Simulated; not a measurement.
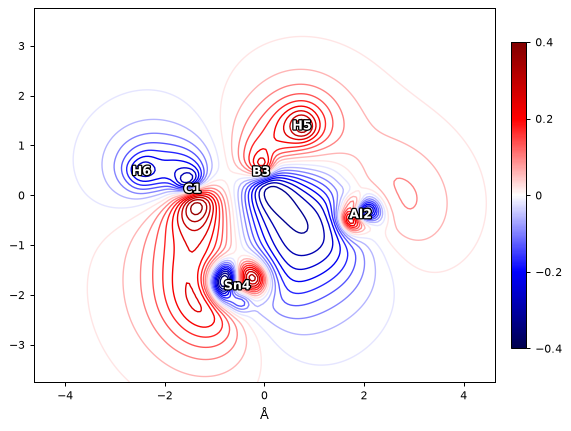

Figure. CH₄AlBSn. The HOMO on the plane of atoms C1, B3 and Sn4 (values in Å⁻³ᐟ²; the overall sign is arbitrary).

Geometry: r2SCAN-D4/def2-SVP; core potentials replace the inner electrons of Sn.

All numbers below come from isolated molecule in a Gaussian basis; Kohn-Sham density functional theory, functional PBE0.

```yaml
atoms:
  - { symbol: C, position_ang: [-2.1271, 0.2233, -1.4750] }
  - { symbol: Al, position_ang: [-1.7275, -2.4300, 0.6197] }
  - { symbol: B, position_ang: [-1.7547, -1.0840, -1.0790] }
  - { symbol: Sn, position_ang: [-2.7068, 0.2576, 0.5765] }
  - { symbol: H, position_ang: [-1.2594, -2.1581, -1.4381] }
  - { symbol: H, position_ang: [-2.1716, 0.9505, -2.2839] }
  - { symbol: H, position_ang: [-2.8248, -3.5802, 0.5930] }
  - { symbol: H, position_ang: [-0.3025, -2.6498, 1.2894] }
```

Describe this orbital and give its energy.

By Hirshfeld shares it lies mainly on Sn4 (about 40 %), Al2 (about 20 %), B3 (about 15 %) and C1 (about 10 %). Its energy is −6.98 eV.

Time and hardware: the run behind this (8 atoms in its input) took 30 s (wall time) on one thread of AMD EPYC (Zen 3). Launch command: `dft run input.yaml --threads 1 --pin off --max-ram 2610MiB --events-out events.jsonl --progress --plain --runs-dir runs`. The host was shared with other jobs. The program was a development build.
